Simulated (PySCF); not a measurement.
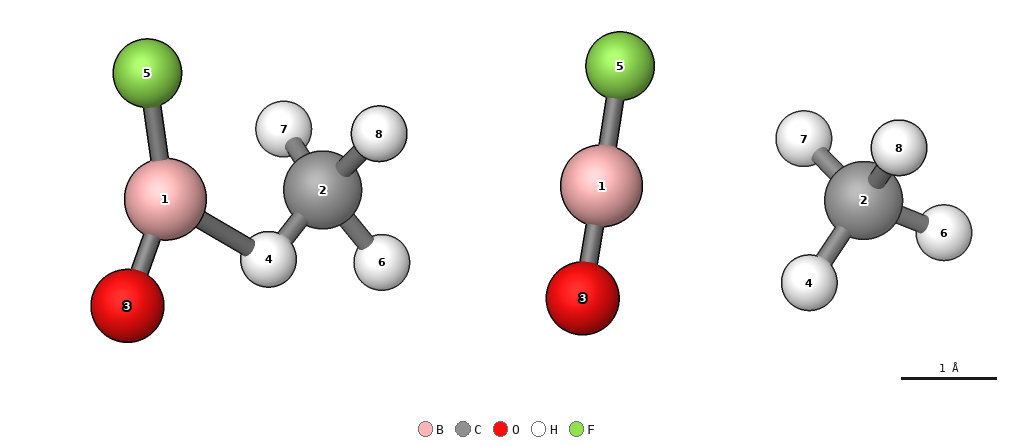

Two geometries of CH$_{4}$BFO (started from a transition state, displaced along its imaginary mode), drawn at one scale. One is the start of a relaxation, the other its converged end. A ball-and-stick model, seen at a tilt.

Theory: RKS PBE0-D4/def2-TZVP, density fitting in PySCF. 

> Which one is relaxed?

The right one is the relaxed one. B1 moves most after the best rigid fit: 0.90 Å. By element the largest moves are B 0.90 Å, H 0.78 Å, O 0.67 Å, C 0.46 Å, F 0.41 Å. Some distances before and after: B1–H4 1.474 → 2.869 Å, B1–C2 2.005 → 3.345 Å, C2–H4 0.993 → 1.090 Å, B1–F5 1.354 → 1.282 Å. Among the angles between lasting bonds that change: O3–B1–F5 146.7° → 179.2°, H4–C2–H6 87.6° → 109.1°, H4–C2–H7 118.3° → 110.0°. After 22 geometry steps the energy has fallen by 32.7 kcal/mol.

Time and hardware: the PBE0-D4/def2-TZVP run behind this (8 atoms in its input) needed 2.4 min of wall time on 4 threads of Arm Neoverse V2. The host was shared with other jobs.
